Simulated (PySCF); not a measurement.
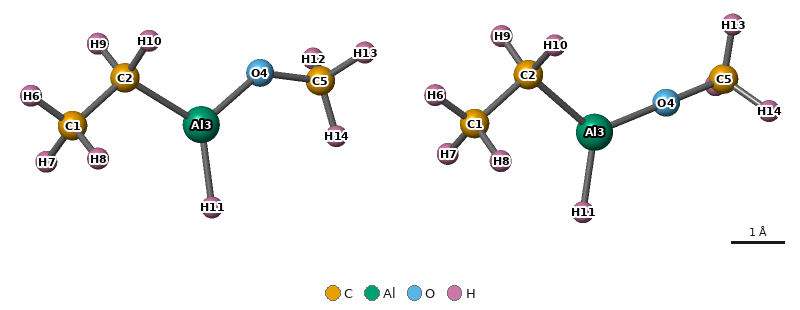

Two geometries of C₃H₉AlO, drawn at one scale. One is the start of a relaxation, the other its converged end. Style: ball-and-stick. Shown from a free direction.

Computed with PBE0-D3(BJ)/def2-SVP geometry optimisation, gas phase in PySCF. 

Question: Which geometry has the lower energy?

Answer: The left one is the relaxed one. The start comes from GFN2-xTB. Its atoms were then displaced at random by about 0.01 Å. The energy falls by 0.211 eV in 26 geometry steps. The largest move after the best rigid fit is that of H14, 0.89 Å. Largest moves by element: H 0.89 Å, O 0.59 Å, Al 0.20 Å, C 0.11 Å. Near-neighbour distances that change, for instance: Al3–H11 1.548 → 1.594 Å, C2–Al3 1.993 → 1.955 Å, C1–H7 1.074 → 1.102 Å, C2–H9 1.082 → 1.106 Å. Among the angles between lasting bonds that change: Al3–O4–C5 179.7° → 138.3°, C2–Al3–O4 126.5° → 117.3°, C1–C2–Al3 107.8° → 116.2°. The run took 2.1 min on 1 thread of Arm Neoverse V1, on a shared host.
